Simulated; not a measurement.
GeH4O···H2

```yaml
atoms:
  - { symbol: Ge, position_ang: [-0.3831, 0.3999, -0.1830] }
  - { symbol: O, position_ang: [-0.2305, -0.2374, 1.4947] }
  - { symbol: H, position_ang: [-1.0516, -0.1907, 2.0015] }
  - { symbol: H, position_ang: [1.0171, 0.2025, -0.7777] }
  - { symbol: H, position_ang: [-0.7726, 1.8942, -0.1446] }
  - { symbol: H, position_ang: [-1.4528, -0.4010, -0.9577] }
  - { symbol: H, position_ang: [2.1076, -2.5337, 1.8659] }
  - { symbol: H, position_ang: [1.5723, -2.0183, 1.8391] }
```

Computed with RKS B3LYP-D4/def2-mTZVP.

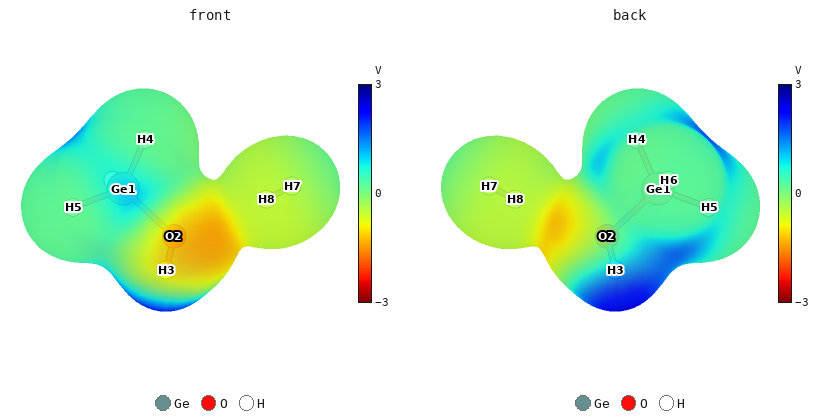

Figure 1. The molecular electrostatic potential painted on the density surface at 0.002 e/bohr³, seen from the front and from behind; red is negative and blue positive.

### Where is the surface potential most negative and most positive?

The most negative region (about −1.4 V, or −32 kcal/mol for a unit charge) lies over O2, the most positive (about +2.4 V, or +55 kcal/mol for a unit charge) over H3. O2 is a likely acceptor of a hydrogen bond.

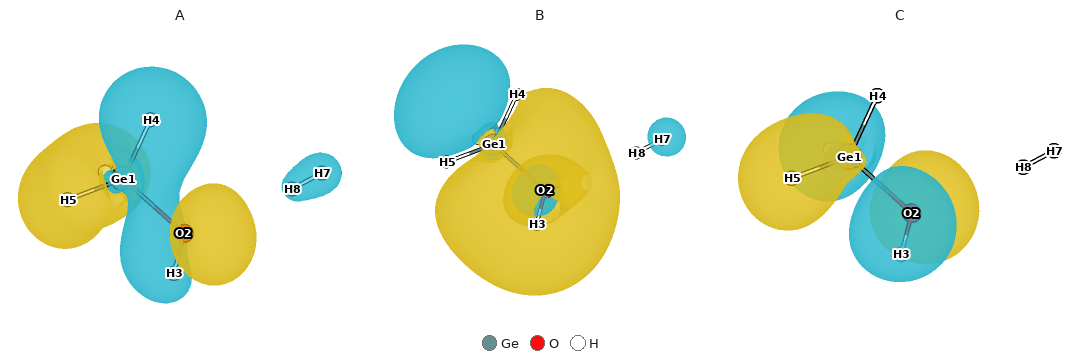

Figure 2. Three frontier orbitals at ±0.06 Å⁻³ᐟ² (yellow and cyan are the two phases), in no order.

### Which picture is the HOMO−1, the HOMO and the LUMO?

A is the HOMO−1 (−9.14 eV). Its weight (Hirshfeld) is mainly on O2 (about 40 %), Ge1 (about 25 %), H4 (about 15 %), H6 (about 10 %) and H5 (about 10 %). C is the HOMO (−8.19 eV). By Hirshfeld shares it lies mainly on O2 (about 65 %), Ge1 (about 15 %), H5 (about 10 %) and H6 (about 10 %). B is the LUMO (−0.29 eV). It lies mainly on Ge1 (about 50 %), H3 (about 20 %) and O2 (about 15 %).

### What is the HOMO–LUMO gap?

7.90 eV between the orbital energies.

The B3LYP-D4/def2-mTZVP relaxation behind this (8 atoms in its input) took 77 s of wall time on one thread of Arm Neoverse V1, with a peak memory of 0.14 GiB. Launch command: `dft run input.yaml --threads 1 --pin off --max-ram 2048MiB --backend cpu --events-out ev --progress --plain --runs-dir out`. The host was shared with other jobs. The program was a development build.
